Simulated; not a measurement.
C2H8AlN

The calculation's input:

```
crystal:
  periodic: [false, false, false]
  atoms:
    - {symbol: Al, position_ang: [-1.562932, 0.930476, 0.037914]}
    - {symbol: N, position_ang: [-0.288498, -0.749946, 0.746880]}
    - {symbol: C, position_ang: [0.934259, -0.221590, 1.360974]}
    - {symbol: H, position_ang: [-0.059108, -1.360693, -0.031563]}
    - {symbol: C, position_ang: [-0.623608, 0.760816, -1.743282]}
    - {symbol: H, position_ang: [-0.812326, -1.294887, 1.422446]}
    - {symbol: H, position_ang: [1.506168, 0.319713, 0.606883]}
    - {symbol: H, position_ang: [0.658455, 0.484641, 2.146629]}
    - {symbol: H, position_ang: [1.567133, -1.002399, 1.789097]}
    - {symbol: H, position_ang: [0.473127, 0.792987, -1.667157]}
    - {symbol: H, position_ang: [-0.878431, -0.201020, -2.215629]}
    - {symbol: H, position_ang: [-0.914138, 1.541903, -2.453191]}
basis:
  gaussian: {orbitals: def2-TZVPP}
hamiltonian: {xc: pbe0, dispersion: d4}
output: {orbitals: {seedname: orbitals}}
```

Command:

```sh
dft run in.yaml --threads 4 --pin off --events-out ev --progress --plain --max-ram 9574MiB
```

The product side of a reaction path; geometry: PBE0-D4/def2-TZVP.

All numbers below come from RKS PBE0-D4/def2-TZVPP.

Predict the electron density and electron localisation function between the atoms.

Answer. C–N (1.47 Å): the density is about 1.9 e/Å³ at the midpoint; the ELF peaks at about 0.95 between the atoms (a shared electron pair).
Al–N (2.23 Å): ρ is about 0.36 e/Å³ halfway; the ELF peaks at about 0.95 in the valence shell of N, 0.7 Å from its nucleus, and is about 0.70 at the midpoint.
C–H (1.09 Å): ρ at the midpoint is about 2 e/Å³; the ELF climbs to about 1 towards the hydrogen, as it does in any bond to H (a covalent bond by its length).

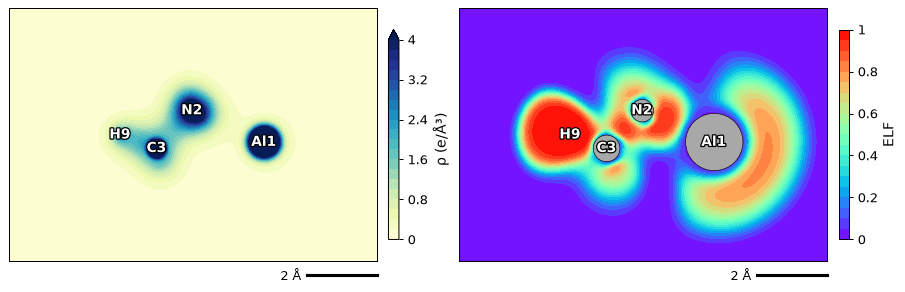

Computed electron density and electron localisation function on the plane of atoms N2, C3 and H9, in this order. Grey discs cover the atomic cores in the ELF map. 

A run of the PBE0-D4/def2-TZVPP calculation behind this (12 atoms in its input) needed 2.7 s on 4 threads of Arm Neoverse V1. The host was shared, so the time is rough. The program was a development build.
